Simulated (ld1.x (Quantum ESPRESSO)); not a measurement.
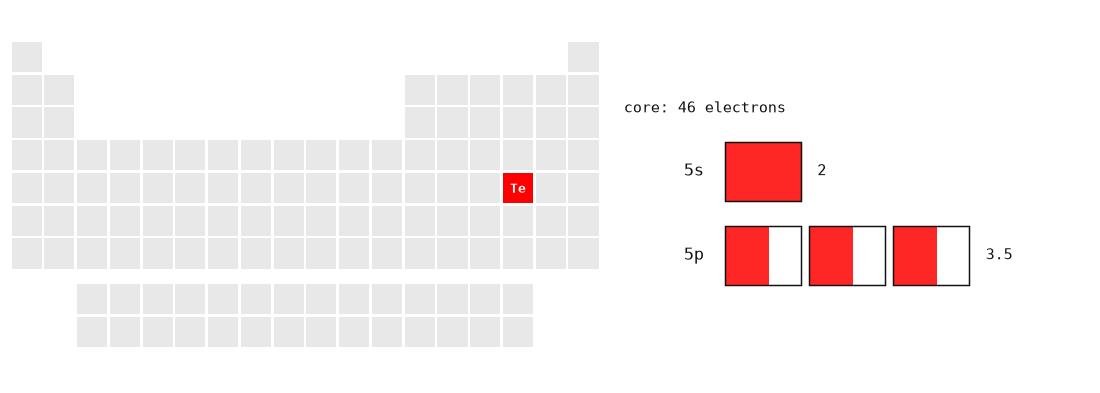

**Figure 1.** Left, the place of tellurium in the periodic table; right, the valence shells of the reference configuration: a box for each of the 2l + 1 orbitals, shaded by the share of the shell that is filled, with the electron count at the right.

**Te: pseudopotential generation**

Tellurium (Te, Z = 52), core [Kr] 4d10, reference valence 5s2 5p3.5 (an ion of charge +0.5), valence charge 6. Level asked for: ultrasoft potential, PBEsol, fully relativistic, made with ld1.x (Quantum ESPRESSO) 7.5.

### Input
```
 &input
   title='Te', zed=52., rel=2, dft='PBESOL', iswitch=3,
   config='[Kr] 4d10 5s2 5p3.5', rel_dist='average',
   nld=3, rlderiv=1.85, eminld=-3.0, emaxld=5.0, deld=0.02
 /
 &inputp
   pseudotype=3, tm=.true., lloc=-1, rcloc=1.38,
   nlcc=.false.,
   file_pseudopw='Te.UPF', file_wfcaegen='ae.wfc', file_wfcncgen='nc.wfc', file_beta='beta', file_chi='chi', file_wfcusgen='us.wfc'
 /
4
5S  1  0   2.00   0.00  1.24  1.68  0.0
5S  1  0   0.00  -1.00  1.24  1.68  0.0
5P  2  1   3.50   0.00  1.24  1.60  0.0
5P  2  1   0.00   0.50  1.24  1.60  0.0
 &test
   configts(1)='5s2 5p3.5'
 /
```

Run as:
```bash
ld1.x < Te.in > Te.out
```

### Log
```
     Program LD1 v.7.5
     --------------------------- All-electron run ----------------------------

     Te
     dirac relativistic calculation

     atomic number is 52.00
     dft =PBESOL   lsd =0 sic =0 latt =0  beta=0.20 tr2=1.0E-14
     Exchange-correlation= PBESOL
                           (   1   4  10   8   0   0   0)
     mesh =1245 r(mesh) =  99.36066 a.u. xmin = -7.00 dx = 0.01250
     1 Ry =  13.60569312 eV, c = 137.03599908

     n l j   nl                  e(Ry)          e(Ha)          e(eV)
     Spin orbit split results
     1 0 0.5 1S 1( 2.00)     -2322.2080     -1161.1040    -31595.2490
     2 0 0.5 2S 1( 2.00)      -356.2842      -178.1421     -4847.4939
     2 1 0.5 2P 1( 2.00)      -333.8716      -166.9358     -4542.5549
     2 1 1.5 2P 1( 4.00)      -313.7125      -156.8563     -4268.2761
     3 0 0.5 3S 1( 2.00)       -71.1425       -35.5712      -967.9425
     3 1 0.5 3P 1( 2.00)       -61.9269       -30.9634      -842.5583
     3 1 1.5 3P 1( 4.00)       -58.1701       -29.0850      -791.4443
     4 0 0.5 4S 1( 2.00)       -12.3729        -6.1864      -168.3413
     4 1 0.5 4P 1( 2.00)        -9.2051        -4.6025      -125.2413
     4 1 1.5 4P 1( 4.00)        -8.4891        -4.2445      -115.4995
     3 2 1.5 3D 1( 4.00)       -41.9018       -20.9509      -570.1032
     3 2 2.5 3D 1( 6.00)       -41.1159       -20.5580      -559.4106
     4 2 1.5 4D 1( 4.00)        -3.4368        -1.7184       -46.7595
     4 2 2.5 4D 1( 6.00)        -3.3287        -1.6643       -45.2889
     5 0 0.5 5S 1( 2.00)        -1.4093        -0.7046       -19.1741
     5 1 0.5 5P 1( 1.17)        -0.7578        -0.3789       -10.3109
     5 1 1.5 5P 1( 2.33)        -0.6939        -0.3469        -9.4404
     Averaged results
     1 0     1S 1( 2.00)     -2322.2080     -1161.1040    -31595.2490
     2 0     2S 1( 2.00)      -356.2842      -178.1421     -4847.4939
     2 1     2P 1( 6.00)      -320.4322      -160.2161     -4359.7024
     3 0     3S 1( 2.00)       -71.1425       -35.5712      -967.9425
     3 1     3P 1( 6.00)       -59.4224       -29.7112      -808.4823
     4 0     4S 1( 2.00)       -12.3729        -6.1864      -168.3413
     4 1     4P 1( 6.00)        -8.7277        -4.3639      -118.7467
     3 2     3D 1(10.00)       -41.4303       -20.7151      -563.6876
     4 2     4D 1(10.00)        -3.3719        -1.6860       -45.8772
     5 0     5S 1( 2.00)        -1.4093        -0.7046       -19.1741
     5 1     5P 1( 3.50)        -0.7152        -0.3576        -9.7305

     final scf error:  7.6E-15 reached in  25 iterations

     Etot =  -13587.525246 Ry,   -6793.762623 Ha, -184867.698800 eV

     Ekin =   14369.101773 Ry,    7184.550886 Ha,  195501.589172 eV
     Encl =  -32998.269555 Ry,  -16499.134777 Ha, -448964.329149 eV
     Eh   =    5387.635523 Ry,    2693.817762 Ha,   73302.515588 eV
     Exc  =    -345.992988 Ry,    -172.996494 Ha,   -4707.474412 eV

     normalization and overlap integrals

     s(1S/1S) =  1.000000  <r> =   0.0278  <r2> =    0.0010  r(max) =   0.0178
     s(2S/2S) =  1.000000  <r> =   0.1195  <r2> =    0.0169  r(max) =   0.1014
     s(2P/2P) =  1.000000  <r> =   0.1008  <r2> =    0.0125  r(max) =   0.0780
     s(2P/2P) =  1.000000  <r> =   0.1064  <r2> =    0.0138  r(max) =   0.0830
     s(3S/3S) =  1.000000  <r> =   0.3220  <r2> =    0.1187  r(max) =   0.2934
     s(3P/3P) =  1.000000  <r> =   0.3124  <r2> =    0.1134  r(max) =   0.2791
     s(3P/3P) =  1.000000  <r> =   0.3238  <r2> =    0.1217  r(max) =   0.2897
     s(4S/4S) =  1.000000  <r> =   0.7647  <r2> =    0.6613  r(max) =   0.7038
     s(4P/4P) =  1.000000  <r> =   0.8016  <r2> =    0.7333  r(max) =   0.7216
     s(4P/4P) =  1.000000  <r> =   0.8305  <r2> =    0.7869  r(max) =   0.7492
     s(3D/3D) =  1.000000  <r> =   0.2948  <r2> =    0.1030  r(max) =   0.2372
     s(3D/3D) =  1.000000  <r> =   0.2984  <r2> =    0.1054  r(max) =   0.2402
     s(4D/4D) =  1.000000  <r> =   0.9649  <r2> =    1.0950  r(max) =   0.8076
     s(4D/4D) =  1.000000  <r> =   0.9772  <r2> =    1.1234  r(max) =   0.8177
     s(5S/5S) =  1.000000  <r> =   2.0577  <r2> =    4.7963  r(max) =   1.7749
     s(5P/5P) =  1.000000  <r> =   2.4859  <r2> =    7.0931  r(max) =   2.0881
     s(5P/5P) =  1.000000  <r> =   2.5968  <r2> =    7.7423  r(max) =   2.1679

     ------------------------ End of All-electron run ------------------------

     --------------------- Generating US pseudopotential ---------------------

      Generating local potential from pseudized AE potential:
      Matching radius rcloc =   1.3800

      Local pseudo, rcloc= 1.382 Estimated cut-off energy=    12.96 Ry

     Fully relativistic calculation: |psi|^2

     Wfc 5S LC norm =  0.99989675 SC norm =  0.00009702 missing  0.00000623

     Wfc 5P LC norm =  0.99993030 SC norm =  0.00006911 missing  0.00000059

     Wfc 5P LC norm =  0.99993616 SC norm =  0.00005403 missing  0.00000981

      Wfc   5S  rcut= 1.251  Using Troullier-Martins method
      Wfc-us  5S rcutus= 1.688  Estimated cut-off energy=    15.17 Ry

      Wfc   5S  rcut= 1.251  Using Troullier-Martins method
      Wfc-us  5S rcutus= 1.688  Estimated cut-off energy=    15.66 Ry

      Wfc   5P  rcut= 1.251  Using Troullier-Martins method
      Wfc-us  5P rcutus= 1.606  Estimated cut-off energy=    26.93 Ry

      Wfc   5P  rcut= 1.251  Using Troullier-Martins method
      Wfc-us  5P rcutus= 1.606  Estimated cut-off energy=    26.51 Ry

      Wfc   5P  rcut= 1.251  Using Troullier-Martins method
      Wfc-us  5P rcutus= 1.606  Estimated cut-off energy=    28.27 Ry

      Wfc   5P  rcut= 1.251  Using Troullier-Martins method
      Wfc-us  5P rcutus= 1.606  Estimated cut-off energy=    27.72 Ry

       Warning: n=2, l=1 expected 0 nodes, found 1
       Setting wfc to zero for this iteration
       (This warning will only be printed once per wavefunction)

       Zero norm: self consistency problem; state:  2 (l=  1, j=0.5)
       Zero norm: self consistency problem; state:  3 (l=  1, j=1.5)

     ------------------- End of pseudopotential generation -------------------

     --------------------------- All-electron run ----------------------------

     Te
     dirac relativistic calculation

     atomic number is 52.00
     dft =PBESOL   lsd =0 sic =0 latt =0  beta=0.20 tr2=1.0E-14
     Exchange-correlation= PBESOL
                           (   1   4  10   8   0   0   0)
     mesh =1245 r(mesh) =  99.36066 a.u. xmin = -7.00 dx = 0.01250
     1 Ry =  13.60569312 eV, c = 137.03599908

     n l j   nl                  e(Ry)          e(Ha)          e(eV)
     Spin orbit split results
     1 0 0.5 1S 1( 2.00)     -2322.2080     -1161.1040    -31595.2490
     2 0 0.5 2S 1( 2.00)      -356.2842      -178.1421     -4847.4939
     2 1 0.5 2P 1( 2.00)      -333.8716      -166.9358     -4542.5549
     2 1 1.5 2P 1( 4.00)      -313.7125      -156.8563     -4268.2761
     3 0 0.5 3S 1( 2.00)       -71.1425       -35.5712      -967.9425
     3 1 0.5 3P 1( 2.00)       -61.9269       -30.9634      -842.5583
     3 1 1.5 3P 1( 4.00)       -58.1701       -29.0850      -791.4443
     4 0 0.5 4S 1( 2.00)       -12.3729        -6.1864      -168.3413
     4 1 0.5 4P 1( 2.00)        -9.2051        -4.6025      -125.2413
     4 1 1.5 4P 1( 4.00)        -8.4891        -4.2445      -115.4995
     3 2 1.5 3D 1( 4.00)       -41.9018       -20.9509      -570.1032
     3 2 2.5 3D 1( 6.00)       -41.1159       -20.5580      -559.4106
     4 2 1.5 4D 1( 4.00)        -3.4368        -1.7184       -46.7595
     4 2 2.5 4D 1( 6.00)        -3.3287        -1.6643       -45.2889
     5 0 0.5 5S 1( 2.00)        -1.4093        -0.7046       -19.1741
     5 1 0.5 5P 1( 1.17)        -0.7578        -0.3789       -10.3109
     5 1 1.5 5P 1( 2.33)        -0.6939        -0.3469        -9.4404
     Averaged results
     1 0     1S 1( 2.00)     -2322.2080     -1161.1040    -31595.2490
     2 0     2S 1( 2.00)      -356.2842      -178.1421     -4847.4939
     2 1     2P 1( 6.00)      -320.4322      -160.2161     -4359.7024
     3 0     3S 1( 2.00)       -71.1425       -35.5712      -967.9425
     3 1     3P 1( 6.00)       -59.4224       -29.7112      -808.4823
     4 0     4S 1( 2.00)       -12.3729        -6.1864      -168.3413
     4 1     4P 1( 6.00)        -8.7277        -4.3639      -118.7467
     3 2     3D 1(10.00)       -41.4303       -20.7151      -563.6876
     4 2     4D 1(10.00)        -3.3719        -1.6860       -45.8772
     5 0     5S 1( 2.00)        -1.4093        -0.7046       -19.1741
     5 1     5P 1( 3.50)        -0.7152        -0.3576        -9.7305

     final scf error:  7.6E-15 reached in  25 iterations

     Etot =  -13587.525246 Ry,   -6793.762623 Ha, -184867.698800 eV

     Ekin =   14369.101773 Ry,    7184.550886 Ha,  195501.589172 eV
     Encl =  -32998.269555 Ry,  -16499.134777 Ha, -448964.329149 eV
     Eh   =    5387.635523 Ry,    2693.817762 Ha,   73302.515588 eV
     Exc  =    -345.992988 Ry,    -172.996494 Ha,   -4707.474412 eV

     normalization and overlap integrals

     s(1S/1S) =  1.000000  <r> =   0.0278  <r2> =    0.0010  r(max) =   0.0178
     s(2S/2S) =  1.000000  <r> =   0.1195  <r2> =    0.0169  r(max) =   0.1014
     s(2P/2P) =  1.000000  <r> =   0.1008  <r2> =    0.0125  r(max) =   0.0780
     s(2P/2P) =  1.000000  <r> =   0.1064  <r2> =    0.0138  r(max) =   0.0830
     s(3S/3S) =  1.000000  <r> =   0.3220  <r2> =    0.1187  r(max) =   0.2934
     s(3P/3P) =  1.000000  <r> =   0.3124  <r2> =    0.1134  r(max) =   0.2791
     s(3P/3P) =  1.000000  <r> =   0.3238  <r2> =    0.1217  r(max) =   0.2897
     s(4S/4S) =  1.000000  <r> =   0.7647  <r2> =    0.6613  r(max) =   0.7038
     s(4P/4P) =  1.000000  <r> =   0.8016  <r2> =    0.7333  r(max) =   0.7216
     s(4P/4P) =  1.000000  <r> =   0.8305  <r2> =    0.7869  r(max) =   0.7492
     s(3D/3D) =  1.000000  <r> =   0.2948  <r2> =    0.1030  r(max) =   0.2372
     s(3D/3D) =  1.000000  <r> =   0.2984  <r2> =    0.1054  r(max) =   0.2402
     s(4D/4D) =  1.000000  <r> =   0.9649  <r2> =    1.0950  r(max) =   0.8076
     s(4D/4D) =  1.000000  <r> =   0.9772  <r2> =    1.1234  r(max) =   0.8177
     s(5S/5S) =  1.000000  <r> =   2.0577  <r2> =    4.7963  r(max) =   1.7749
     s(5P/5P) =  1.000000  <r> =   2.4859  <r2> =    7.0931  r(max) =   2.0881
     s(5P/5P) =  1.000000  <r> =   2.5968  <r2> =    7.7423  r(max) =   2.1679

     ------------------------ End of All-electron run ------------------------

     Computing logarithmic derivative in   1.85433

       Warning: n=1, l=0 expected 0 nodes, found 1
       Setting wfc to zero for this iteration
       (This warning will only be printed once per wavefunction)

       Zero norm: self consistency problem; state:  1 (l=  0, j=0.5)
       Zero norm: self consistency problem; state:  2 (l=  1, j=0.5)
       Zero norm: self consistency problem; state:  3 (l=  1, j=1.5)
       Zero norm: self consistency problem; state:  1 (l=  0, j=0.5)
       Zero norm: self consistency problem; state:  2 (l=  1, j=0.5)
       Zero norm: self consistency problem; state:  3 (l=  1, j=1.5)
       Zero norm: self consistency problem; state:  1 (l=  0, j=0.5)
       Zero norm: self consistency problem; state:  2 (l=  1, j=0.5)
       Zero norm: self consistency problem; state:  3 (l=  1, j=1.5)

 %%%%%%%%%%%%%%%%%%%%%%%%%%%%%%%%%%%%%%%%%%%%%%%%%%%%%%%%%%%%%%%%%%%%%%%%%%%%%%
     Error in routine run_pseudo (1):
     Errors in PS-KS equation
 %%%%%%%%%%%%%%%%%%%%%%%%%%%%%%%%%%%%%%%%%%%%%%%%%%%%%%%%%%%%%%%%%%%%%%%%%%%%%%

     stopping ...
```

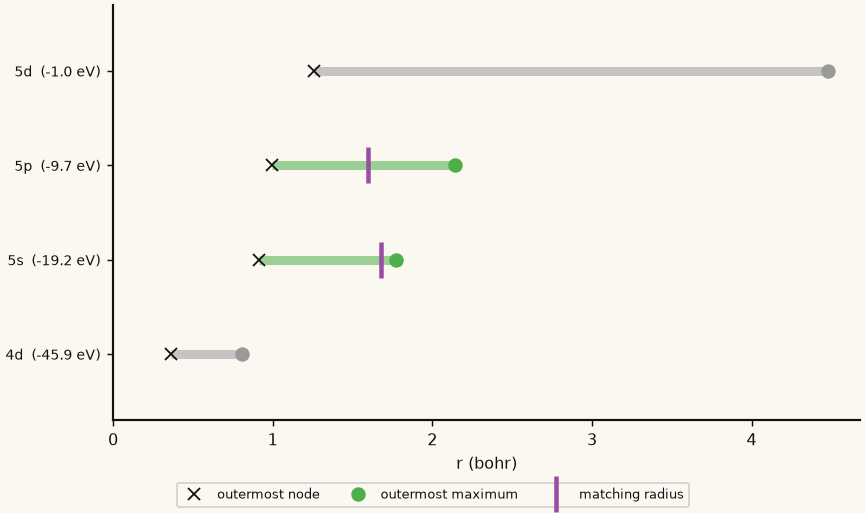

**Figure 2.** Outer shells of the all-electron reference atom: each bar runs from the outermost node (or the nucleus) to the outermost maximum of u(r); the tick is the radius chosen for the pseudo-wave. Shells without a tick have no pseudo-wave of their own. Levels, nodes and maxima are from ld1.x, scalar-relativistic.

- Radii against the shells: 5s: 1.68 bohr, between node and maximum; 5p: 1.60 bohr, between node and maximum.

### What the run reported

- outcome: ended with an error
- hardware: 1 CPU thread, shared host
- wall time: 0.6 s

### What went wrong

The generator stopped with the message “run_pseudo: Errors in PS-KS equation”. In words: the pseudo-atom solver did not find the valence states with the expected number of nodes, which is the usual sign of a ghost state.
